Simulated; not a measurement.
H$_{4}$CO: several calculations on one system

**1. Relaxation**

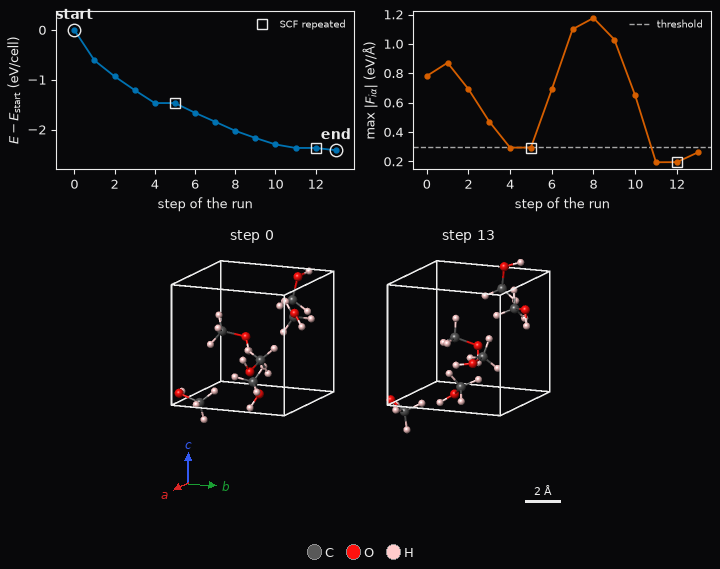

First and last geometry of a relaxation of an amorphous cell of composition H$_{4}$CO, with the history of the run. Style: ball-and-stick. Shown: the cell of the calculation, slightly off an axis.

The cell holds 6 CH3OH. The run prepares the start of a later molecular dynamics calculation, from a guessed geometry.

Computed with an electronic-structure code, DFT PBE-D3(BJ), scalar-relativistic, plane waves, PAW. Set-up: plane-wave cutoff 420 eV; k-point mesh 1 × 1 × 1; occupations fermi dirac; smearing width 0.02 eV; no spin polarisation; atoms relaxed in a fixed cell; force threshold 0.3 eV/Å; at most 15 steps.

Q: Read the history and describe the run.

A: It converged. The energy falls by 2.414 eV per cell of the calculation in 11 accepted moves (13 points after the start). The largest force component goes from 0.78 to 0.26 eV/Å. 2 steps only repeated the SCF at the same geometry. The forces were under the threshold at step 4 (counted from 0), but the run went on from there. The largest move is that of an H atom, 1.57 Å roughly along [1 −3 0]. By element the largest moves are H 1.57 Å, O 1.25 Å, C 1.05 Å. The cell stays as it was. Some distances before and after: C–O 1.423 → 1.449 Å, H–O 0.970 → 0.989 Å, C–H 1.090 → 1.102 Å, C–O 1.423 → 1.427 Å. Among the angles between lasting bonds that change: O–C–H 106.3° → 109.6°, C–O–H 107.4° → 110.3°, O–C–H 106.3° → 108.6°.

Limits of the set-up: the program's low-accuracy preset was used; the periodic images lie only 7.1 Å apart, so the values are limited by the cell's size.

**2. Dynamics**

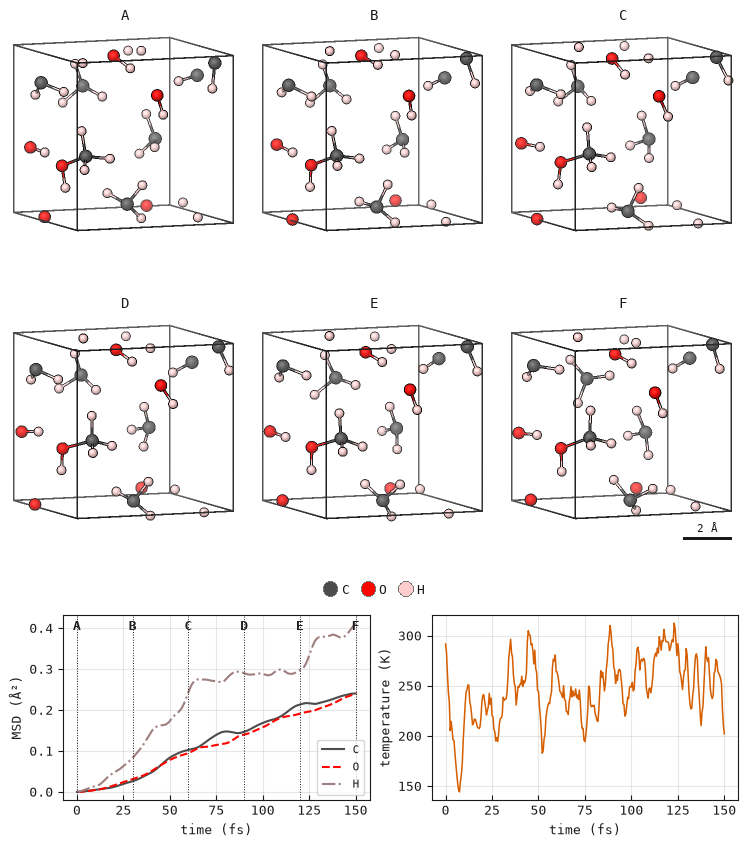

Molecular dynamics of a periodic cell with 6 CH3OH at 0.882 g/cm³, 150 fs long. Frames (A at 0 fs, B at 30 fs, C at 60 fs, D at 90 fs, E at 120 fs, F at 150 fs) and the history of the run. A ball-and-stick model of the simulation cell, seen slightly off an axis.

The calculation used DFT PBE-D3(BJ), scalar-relativistic, plane waves, PAW. Run with plane-wave cutoff 420 eV; k-point mesh 1 × 1 × 1; Fermi-Dirac smearing 0.02 eV; low-accuracy preset; Langevin thermostat (NVT); set temperature 300 K; time step 0.5 fs; friction 0.02 per fs.

Input
```yaml
accuracy: low
crystal:
  lattice:
    - [7.125623, 0.0, 0.0]
    - [0.0, 7.125623, 0.0]
    - [0.0, 0.0, 7.125623]
  atoms:
    - { symbol: C, position: [0.81054317, 0.76289199, 0.43006707] }
    - { symbol: O, position: [1.01014588, 0.7610236, 0.41371521] }
    - { symbol: H, position: [0.75143811, 0.86666869, 0.33180288] }
    - { symbol: H, position: [1.04775045, 0.62859263, 0.39629998] }
    - { symbol: H, position: [0.75057845, 0.62423833, 0.39679959] }
    - { symbol: H, position: [0.76821705, 0.79952634, 0.5750545] }
    - { symbol: C, position: [0.14544802, 0.22301529, 0.41222754] }
    - { symbol: O, position: [0.06141501, 0.39085672, 0.34162267] }
    - { symbol: H, position: [0.11674095, 0.21875815, 0.56455598] }
    - { symbol: H, position: [0.08834986, 0.40495187, 0.20737046] }
    - { symbol: H, position: [0.08499245, 0.09516508, 0.34741227] }
    - { symbol: H, position: [0.29973176, 0.22268109, 0.3913557] }
    - { symbol: C, position: [0.49435389, 0.42952412, 0.08898664] }
    - { symbol: O, position: [0.3607921, 0.31482369, -0.00649864] }
    - { symbol: H, position: [0.4174076, 0.55087023, 0.14510755] }
    - { symbol: H, position: [0.42642105, 0.21400626, -0.0731966] }
    - { symbol: H, position: [0.56164131, 0.35494953, 0.20713748] }
    - { symbol: H, position: [0.60597132, 0.48122566, -0.00552803] }
    - { symbol: C, position: [0.93030943, 0.12112754, -0.0540496] }
    - { symbol: O, position: [0.83451008, -0.04349832, 0.00816867] }
    - { symbol: H, position: [1.07894729, 0.10877873, -0.01578153] }
    - { symbol: H, position: [0.71511636, -0.04672767, -0.06086994] }
    - { symbol: H, position: [0.92111057, 0.13801763, -0.20773551] }
    - { symbol: H, position: [0.87356195, 0.24874197, 0.01275642] }
    - { symbol: C, position: [0.00455686, 0.57877375, 0.81977393] }
    - { symbol: O, position: [0.04196623, 0.61496106, 1.01277904] }
    - { symbol: H, position: [0.10722042, 0.47454509, 0.77164918] }
    - { symbol: H, position: [-0.02489883, 0.7308679, 1.0454687] }
    - { symbol: H, position: [-0.13809935, 0.52157032, 0.7975574] }
    - { symbol: H, position: [0.01902729, 0.70575962, 0.73346158] }
    - { symbol: C, position: [0.38419287, 0.85598895, 0.75434122] }
    - { symbol: O, position: [0.51549752, 1.00858535, 0.78325255] }
    - { symbol: H, position: [0.32175815, 0.82336871, 0.89208215] }
    - { symbol: H, position: [0.56760538, 1.04262787, 0.66188753] }
    - { symbol: H, position: [0.27292172, 0.89675298, 0.65478294] }
    - { symbol: H, position: [0.45785414, 0.72993563, 0.70079341] }
basis:
  ecutwfc: 420.0
kpoints:
  mp_grid: { grid: [1, 1, 1] }
hamiltonian:
  xc: pbe
  dispersion: d3bj
scf:
  occupations: { method: fermi_dirac, width: 0.02 }
  lower_state_search: "off"
md:
  timestep: 0.5
  n_steps: 300
  ensemble: nvt_langevin
  temperature: 300.0
  initial_velocities: maxwell_boltzmann
  seed: 6564
  friction: 0.02
```

Launched with:
```bash
dft run input.yaml --threads 1 --pin off --max-ram 3072MiB --backend cpu --events-out ev --progress --plain --runs-dir out
```

Q: Describe the run.

A: Root-mean-square distances from the starting positions over the second half, with the common drift of all atoms taken out: H 0.57 Å, C 0.44 Å, O 0.42 Å. The heavy atoms stay within a fraction of a molecule's size of their starting places; so short a run doesn't tell a liquid from a solid. The mean temperature in the second half is 260 K (standard deviation 26 K). The potential energy in the second half lies on average 27.6 meV per atom above the first frame.

Limits of the set-up: the program's low-accuracy preset was used; the periodic images lie only 7.1 Å apart, so the values are limited by the cell's size.

Cost: 7.5 min on 1 thread of Arm Neoverse V2 (shared host), peak memory 0.42 GiB.

**3. Dynamics**

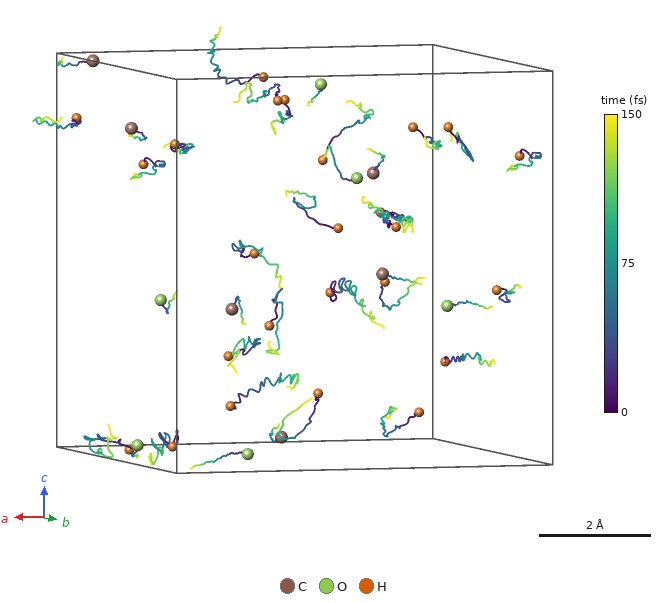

First-principles dynamics of a periodic cell with 6 CH3OH at 0.882 g/cm³, 150 fs long. It starts from the last geometry of an earlier run, with fresh velocities. Lines trace each atom's path, coloured by time; spheres stand at the starting positions. Seen from a free direction in the simulation cell.

All numbers below come from DFT PBE-D3(BJ), scalar-relativistic, plane waves, PAW. Run with plane-wave cutoff 420 eV; k-point mesh 1 × 1 × 1; Fermi-Dirac smearing 0.02 eV; low-accuracy preset; Nosé-Hoover thermostat (NVT); set temperature 300 K; time step 0.75 fs; thermostat time 5.0 fs.

Question: How do the atoms move?

Answer: Root-mean-square distances from the starting positions over the second half, with the common drift of all atoms taken out: H 0.83 Å, O 0.59 Å, C 0.58 Å. The heavy atoms stay within a fraction of a molecule's size of their starting places; so short a run doesn't tell a liquid from a solid. The mean temperature in the second half is 302 K (standard deviation 32 K). The potential energy still changes at the end, so equilibrium isn't shown. The potential energy in the second half lies on average 2.3 meV per atom below the first frame. The thermostat's time constant is so short that it disturbs the motion.

Limits of the set-up: the program's low-accuracy preset was used; the periodic images lie only 7.1 Å apart, so the values are limited by the cell's size.
